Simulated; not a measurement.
```xyz
4

C     0.0000    0.0000   -1.1447
Cl    0.0000    0.0000    2.7521
Cu    0.0000    0.0000    0.6670
O     0.0000    0.0000   -2.2744
```

Geometry: PBE0-D3(BJ)/def2-SVP.

These are results of isolated molecule in a Gaussian basis; Kohn-Sham density functional theory, functional PBE0, not measurements.

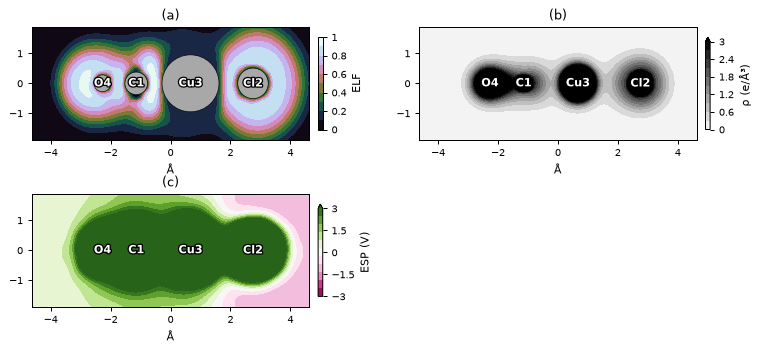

CClCuO (SMILES O=[C+][Cu-][Cl]). (a) electron localisation function; (b) total electron density; (c) electrostatic potential on a plane that holds the molecular axis. Grey discs cover the atomic cores in the ELF map.

Interpret the plot.

- The plane passes through C, Cl, Cu and O nuclei.
- C–O (1.13 Å): ρ at the midpoint is about 4.2 e/Å³; the ELF peaks at about 0.85 between the atoms: a short, multiple covalent bond.
- C–Cu (1.81 Å): ρ at the midpoint is about 0.89 e/Å³; the ELF peaks at about 0.95 in the valence shell of C, 0.6 Å from its nucleus, and is about 0.25 at the midpoint.
- Cu–Cl (2.09 Å): the density is about 0.76 e/Å³ at the midpoint; the ELF peaks at about 0.80 in the valence shell of Cl, 0.8 Å from its nucleus, and is about 0.45 at the midpoint.
- The ELF also peaks beside O4, away from the bonds: lone-pair regions.
- Outside the dense part of the molecule the potential is most negative (−1.3 V) near Cl2.

Time and hardware: the run behind this (4 atoms in its input) took 22 s on one thread of AMD EPYC (Zen 3). The command was `dft run input.yaml --threads 1 --pin off --max-ram 2610MiB --events-out events.jsonl --progress --plain --runs-dir runs`. The host was shared, and the program was a development build.
